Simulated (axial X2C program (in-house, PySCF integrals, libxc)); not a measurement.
Relativistic diatomic calculation, with input and output: SgBr

- system: SgBr. The reference is closed-shell SgBr⁻; the roots are the vertical energies to take an electron from it, which leaves states of SgBr. The distance is the PBE0 minimum at charge −1.
- method: EOM-IP-CCSD, two-component X2C with atomic mean-field Coulomb and Gaunt terms, Sg dyall-acv3z, Br dyall-acv3z (cores contracted) (axial X2C program (in-house, PySCF integrals, libxc))

## The input
```
{"zs": [106, 35], "q": 0, "bas": ["dyall-acv3z", "dyall-acv3z"], "r0": 2.57, "eom": "ip", "rq": -1, "thr": -1.0, "nmax": 95, "grid": [1, 0.96, 1.045, 0.92, 1.09, 1.15]}
```

The line is the task of a batch: nuclear charges, charge, bases, a first guess of the distance and further settings. This report covers the levels named above. The log is that of the reference distance 2.61 Å.

Launched within a batch (the task file carries these settings):
```bash
python <driver script> task.json out
```

## Log
```
two-component X2C + atomic mean field  HF
basis functions 349  fitting functions 1626  grid points 5802
iter        total energy     max residual
   1     -43251.154928684     4.87e+01
   2     -43257.751330194     3.97e-02
   3     -43257.768782944     3.42e-02
   4     -43257.794814517     4.01e-03
   5     -43257.795840396     2.66e-03
   6     -43257.796440351     2.48e-03
   7     -43257.797011593     2.12e-03
   8     -43257.797594820     1.71e-03
   9     -43257.798265991     9.44e-04
  10     -43257.798517283     4.97e-04
  11     -43257.798607380     2.19e-04
  12     -43257.798632181     9.23e-05
  13     -43257.798637664     5.74e-05
  14     -43257.798638682     3.11e-05
  15     -43257.798638954     9.24e-06
  16     -43257.798638983     3.15e-06
  17     -43257.798638987     1.09e-06
  18     -43257.798638987     5.23e-07
converged
one-electron -59954.14764590  Coulomb 16717.90615893  exact exchange -721.79532967  xc functional 0.00000000  nuclear repulsion 752.20208909  atomic mean-field constant -51.96391144
correlated 14  virtual 406  natural virtual 92  E(MP2) -0.337040118  MP2 remainder -0.031629121
iter   CCSD correlation   residual
   1     -0.320662458   1.78e-01
   2     -0.333251207   9.86e-02
   3     -0.337283628   5.82e-02
   4     -0.338339021   3.50e-02
   5     -0.339098242   2.29e-02
   6     -0.339621718   1.64e-02
   7     -0.339910017   1.08e-02
   8     -0.340090323   7.11e-03
   9     -0.340114414   4.81e-03
  10     -0.340207075   3.15e-03
  11     -0.340212789   1.79e-03
  12     -0.340235169   1.07e-03
  13     -0.340235843   6.57e-04
  14     -0.340241213   4.45e-04
  15     -0.340244522   3.10e-04
  16     -0.340247185   2.12e-04
  17     -0.340248641   1.35e-04
  18     -0.340249402   8.84e-05
  19     -0.340249821   6.02e-05
  20     -0.340250485   4.09e-05
  21     -0.340250834   2.81e-05
  22     -0.340251445   1.92e-05
  23     -0.340251683   1.27e-05
  24     -0.340251953   8.74e-06
  25     -0.340252083   5.81e-06
  26     -0.340252152   3.77e-06
  27     -0.340252196   2.55e-06
  28     -0.340252227   1.78e-06
  29     -0.340252241   1.16e-06
(T) -0.021707365396426134  T1 0.0300  D1 0.0535  max T2 0.144
EOM-IP-CCSD roots
2*Omega      energy/Eh   energy/eV  one-particle weight
    1       0.10368318      2.8214      0.776
    1       0.11906287      3.2399      0.004
    1       0.13958602      3.7983      0.005
    1       0.15227424      4.1436      0.004
    3       0.06497500      1.7681      0.859
    3       0.11925686      3.2451      0.014
    3       0.14992347      4.0796      0.000
    5       0.03245783      0.8832      0.888
```

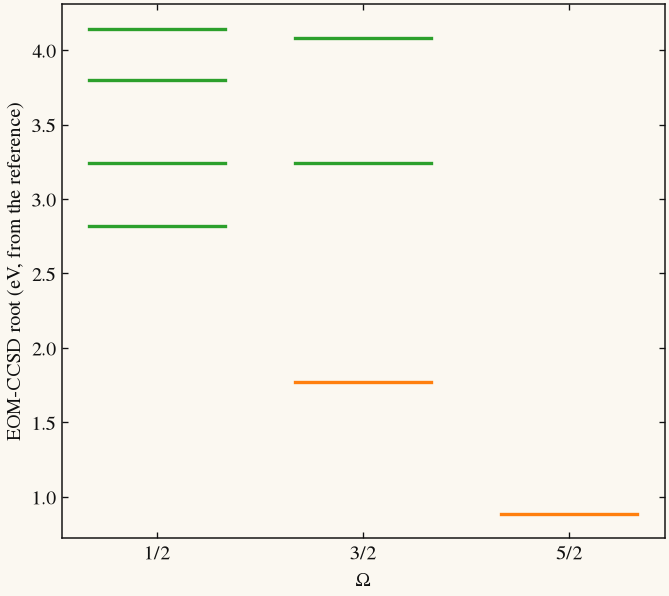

Figure 1. EOM-CCSD roots by Ω at 2.61 Å; roots whose one-particle weight is under 0.8 have the second colour. The lowest has Ω = 5/2 and lies at 0.883 eV, with one-particle weight 0.89. 6 of the 8 roots are less well described at this level.

## Summary

- outcome: converged
- HF energy of the reference SgBr⁻: −43257.79864 hartree
- MP2 energy of the reference SgBr⁻: −43258.13568 hartree
- CCSD energy of the reference SgBr⁻ (with the MP2 share of the virtual spinors left out of the coupled-cluster step): −43258.17052 hartree
- CCSD(T) energy of the reference SgBr⁻: −43258.19223 hartree
- T1 diagnostic (spinor form; for a closed shell √2 times the usual value): 0.030
- hardware: 1 thread of Intel Xeon (Granite Rapids), 360 GiB of memory available, shared host
- wall time: 30 s
- peak memory: 1 GiB
